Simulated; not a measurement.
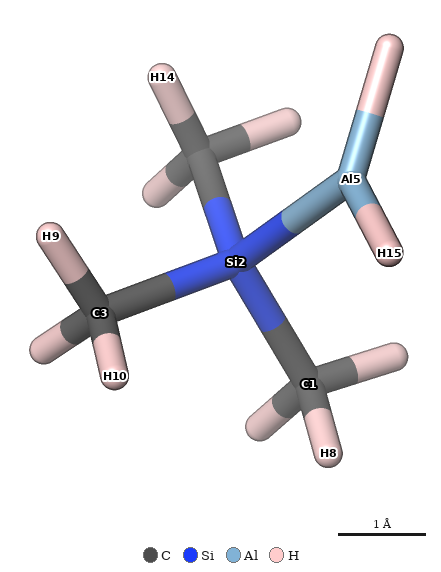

Starting structure of C₃H₁₁AlSi (coarse preliminary run). A stick model, seen from a free direction.

The start comes from a force field.

All numbers below come from RKS PBE-D4/def2-SVP.

Input
```yaml
crystal:
  periodic: [false, false, false]
  atoms:
    - {symbol: C, position_ang: [-0.651800, 0.576900, -1.609800]}
    - {symbol: Si, position_ang: [-0.007100, -0.010600, -0.009500]}
    - {symbol: C, position_ang: [1.640100, 0.759500, 0.273300]}
    - {symbol: C, position_ang: [0.238100, -1.854500, -0.087900]}
    - {symbol: Al, position_ang: [-1.453800, 0.569800, 1.737800]}
    - {symbol: H, position_ang: [-0.017200, 0.363000, -2.452500]}
    - {symbol: H, position_ang: [-1.669800, 0.168600, -1.792600]}
    - {symbol: H, position_ang: [-0.762200, 1.742700, -1.581600]}
    - {symbol: H, position_ang: [2.090300, 0.400400, 1.288100]}
    - {symbol: H, position_ang: [1.574200, 1.863000, 0.356900]}
    - {symbol: H, position_ang: [2.345800, 0.483700, -0.521700]}
    - {symbol: H, position_ang: [-0.813700, -2.311200, -0.242400]}
    - {symbol: H, position_ang: [0.798100, -2.114300, -0.929500]}
    - {symbol: H, position_ang: [0.551700, -2.226600, 0.892600]}
    - {symbol: H, position_ang: [-1.778300, 2.098600, 2.049200]}
    - {symbol: H, position_ang: [-2.107400, -0.531800, 2.673800]}
basis:
  gaussian: {orbitals: def2-SVP}
hamiltonian: {xc: pbe, dispersion: d4}
relax: {f_tol: 0.03, max_steps: 200}
```

Run as
```bash
dft run in.yaml --threads 4 --pin off --events-out ev --progress --plain --max-ram 11315MiB
```

**Predict the outcome.**

Over 4 geometry steps the energy falls by 0.539 eV. The largest force component goes from 3.4 to 0.018 eV/Å. H16 moves most after the best rigid fit: 0.22 Å. By element the largest moves are H 0.22 Å, Al 0.16 Å, C 0.07 Å, Si 0.03 Å. Near-neighbour distances that change, for instance: Si2–Al5 2.342 → 2.475 Å, C1–Si2 1.823 → 1.907 Å, Si2–C3 1.840 → 1.908 Å, C4–H13 1.044 → 1.111 Å. Bond angles that change, for instance: H13–C4–H14 118.9° → 108.0°, Si2–C4–H12 106.1° → 111.2°, Si2–C1–H6 114.5° → 110.1°.

Final geometry:

```xyz
16

C    -0.6860    0.6289   -1.6466
Si   -0.0130   -0.0163    0.0170
C     1.7040    0.7676    0.2945
C     0.1929   -1.9046   -0.1037
Al   -1.5413    0.6212    1.8565
H     0.0156    0.3687   -2.4683
H    -1.6727    0.1860   -1.8931
H    -0.8008    1.7321   -1.6343
H     2.1752    0.4063    1.2315
H     1.6409    1.8737    0.3486
H     2.3821    0.5056   -0.5460
H    -0.7796   -2.4026   -0.2970
H     0.8838   -2.1730   -0.9315
H     0.6036   -2.3268    0.8363
H    -1.8889    2.1682    2.1503
H    -2.2388   -0.4577    2.8299
```

After the run, drawn alike:

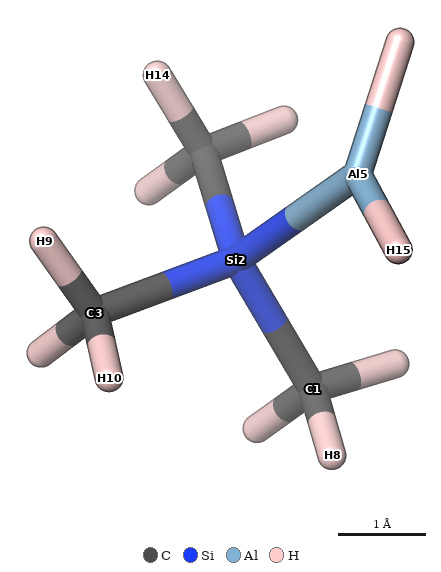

The run behind this (16 atoms in its input) took 11 s (wall time) on 4 threads of Arm Neoverse V2. The host was shared with other jobs. The program was a development build.
